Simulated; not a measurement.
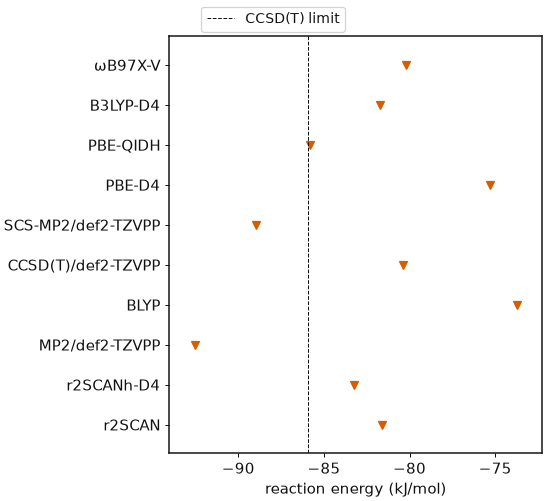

Electronic reaction energy of B₂SiH₆O (BOB[SiH3]) + CH₄Se (C[SeH]) → CH₆SeSi (C[Se][SiH3]) + B₂H₄O (BOB) (SMILES in brackets) at several levels (functionals in def2-TZVPP unless a basis is named), isolated molecules at PBE0-D4 triple-zeta geometries, minima by their frequencies, no zero-point or thermal terms. The line is frozen-core CCSD(T) at the basis limit (MP2 extrapolated from triple and quadruple zeta, plus CCSD(T) less MP2 in a smaller set). PBE-QIDH holds a correlation term that converges slowly with the basis, so part of the distance to the limit is basis error. No dispersion term is added to PBE-QIDH, BLYP and r2SCAN. The distance of SCS-MP2/def2-TZVPP, CCSD(T)/def2-TZVPP and MP2/def2-TZVPP to the limit includes basis error. The limit lies 5.5 kJ/mol from CCSD(T)/def2-TZVPP, so the line itself is uncertain by a part of that.

What range do the values span, the line included?

Answer. From −92.5 kJ/mol (MP2/def2-TZVPP) to −73.8 kJ/mol (BLYP).

Give the values.

Answer.
```
             level  kJ/mol  less CCSD(T) limit
           ωB97X-V   −80.2                 5.7
          B3LYP-D4   −81.7                 4.2
          PBE-QIDH   −85.8                 0.1
            PBE-D4   −75.3                10.6
SCS-MP2/def2-TZVPP   −89.0                −3.1
CCSD(T)/def2-TZVPP   −80.4                 5.5
              BLYP   −73.8                12.2
    MP2/def2-TZVPP   −92.5                −6.6
        r2SCANh-D4   −83.2                 2.7
            r2SCAN   −81.6                 4.3
     CCSD(T) limit   −85.9                 0.0
```

Note: no scalar relativity up to krypton; outer-core shells are correlated without core-valence functions, which makes the correlated values less sure; one conformer of each flexible molecule.
